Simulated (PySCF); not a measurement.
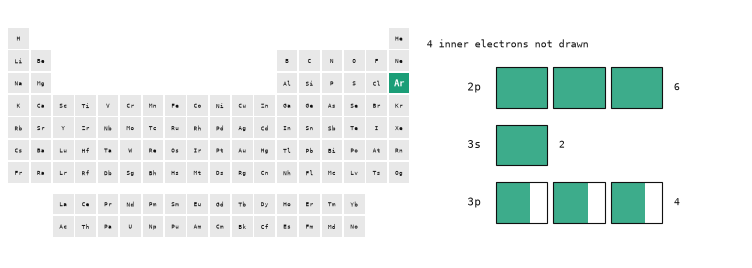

Figure 1. Left, the place of argon in the periodic table; right, the outer shells of the nominal configuration: a box for each of the 2l + 1 orbitals, shaded by the share of the shell that is filled, with the electron count at the right.

Atomic calculation, with input and output: Ar²⁺

System: Ar²⁺, configuration 1s2 2s2 2p6 3s2 3p4, multiplicity 3.
Method: unrestricted HF, cc-pV(T+d)Z, non-relativistic, point nucleus (PySCF).

**What the run reported**

```
                                             quantity                                                          value
                                              outcome                                                  not converged
                                         total energy                                            −525.304152 hartree
                                       kinetic energy                                             526.012458 hartree
−E/T (1 by the virial theorem at the basis-set limit)                                                         0.9987
                                                 ⟨S²⟩                                                          2.003
                                                 ⟨L²⟩                                                           2.01
                                       SCF iterations                                                              2
                                             hardware  1 thread of AMD EPYC, 23 GiB of memory available, shared host
```

**Diagnosis**

This input holds a deliberate fault: too few SCF iterations. The run did not meet its convergence test in 2 iterations, so its last values are not results.

**The input**
```python
from pyscf import gto, scf, dft, mp, cc
import basis_set_exchange as bse
mol = gto.M(atom="Ar 0 0 0", charge=2, spin=2, symmetry="D2h",
            basis=gto.basis.parse(bse.get_basis("cc-pV(T+d)Z", elements=["Ar"], fmt="nwchem", header=False)))
mf = scf.UHF(mol)
mf.irrep_nelec = {'Ag': (3, 3), 'B1u': (2, 1), 'B2u': (2, 2), 'B3u': (2, 1)}
mf.kernel()
```

The script is an equivalent of what the driver set up; the driver computed the properties (radii, ⟨L²⟩, response) afterwards. It also set what the script leaves out: max_cycle = 2, guess = minao. It held the occupations shell by shell, which the script's counts by irreducible representation don't always enforce.

The run was one of a batch that the task file lists, launched with:
```bash
OMP_NUM_THREADS=1 python <driver script> TASK.json OUT
```

**Log (extracts)**
```
damping factor = 0
level_shift factor = 0
DIIS = <class 'pyscf.scf.diis.CDIIS'>
diis_start_cycle = 1
diis_space = 10
diis_damp = 0
SCF conv_tol = 1e-09
SCF conv_tol_grad = None
number electrons alpha = 9  beta = 7
irrep_nelec {'Ag': (3, 3), 'B1g': (0, 0), 'B2g': (0, 0), 'B3g': (0, 0), 'Au': (0, 0), 'B1u': (2, 1), 'B2u': (2, 2), 'B3u': (2, 1)}
alpha HOMO (B1u) = -0.558536648457976  LUMO (B3u) = 0.56076352214149

WARN: HOMO -0.558536648457976 >= LUMO -0.558536648457978

cycle= 1 E= -525.127654278762  delta_E= 1.66  |g|= 0.588  |ddm|= 1.52
alpha HOMO (B2u) = -1.67709697731336  LUMO (Ag) = -0.407034120992202
  HOMO = -1.60802818678  LUMO = -1.09969113309  gap/eV = 13.83256
cycle= 2 E= -525.304152198522  delta_E= -0.176  |g|= 0.133  |ddm|=  1.1
SCF not converged.
SCF energy = -525.304152198522 after 2 cycles  <S^2> = 2.0031182  2S+1 = 3.0020781
```

The PySCF run behind this lasted 0.12 s of wall time on one thread of AMD EPYC 7B13. The machine was shared with other jobs. Work shared with other runs, such as the integrals, isn't counted.
